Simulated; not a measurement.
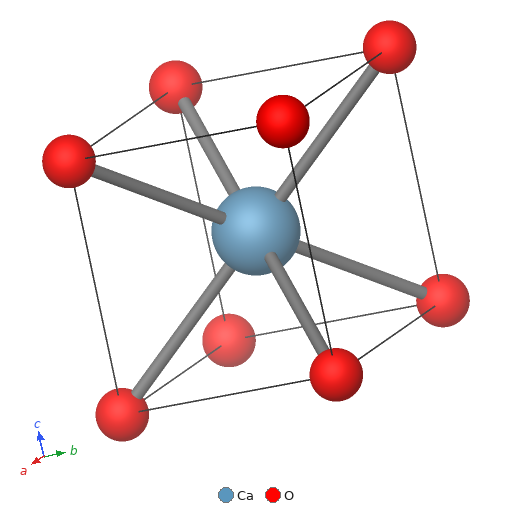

System: CaO, space group Fm-3m (No. 225) (cell built by us, not taken from a database). The picture shows the cell.

Starting cell:
```
CELL_PARAMETERS angstrom
0.00000 2.41547 2.41547
2.41547 0.00000 2.41547
2.41547 2.41547 0.00000
ATOMIC_POSITIONS crystal
Ca 0.50000 0.50000 0.50000
O 0.00000 0.00000 0.00000
```

Computed with an electronic-structure code: elastic stress-strain coefficients at zero temperature from small strains of the given cell, Voigt order xx yy zz yz xz xy, Cartesian axes of the cell vectors; plane waves with PAW datasets, Γ-centred k mesh. Level: PBE, no spin polarisation.

- wave cutoff: 420 eV
- k mesh: 8×8×8
- occupations: fixed
- ions: relaxed
- strain amplitude: 0.002

Predict the Young's modulus as a surface whose radius and colour give its value in each direction.

Over all directions E runs from 176 to 183 GPa, a ratio of 1.04, so the solid is nearly isotropic. E is 176 GPa along x, y and z alike, and 183 GPa along the body diagonal x + y + z. The Hill averages are K = 105 GPa and G = 74 GPa, Poisson's ratio 0.21; K/G = 1.42.

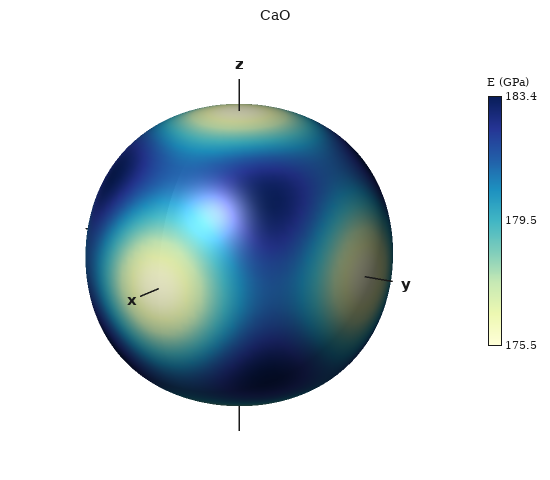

Cost: the PBE elastic-constant run behind this (2 atoms in its input) took 7 s (wall time) on one thread of Arm Neoverse V1, with a peak memory of 0.3 GiB. Command: `dft run input.yaml --threads 1 --pin off --max-ram 2560MiB --backend cpu --events-out ev --progress --plain --runs-dir out`. The host was shared, so the time is rough. The program was a development build.
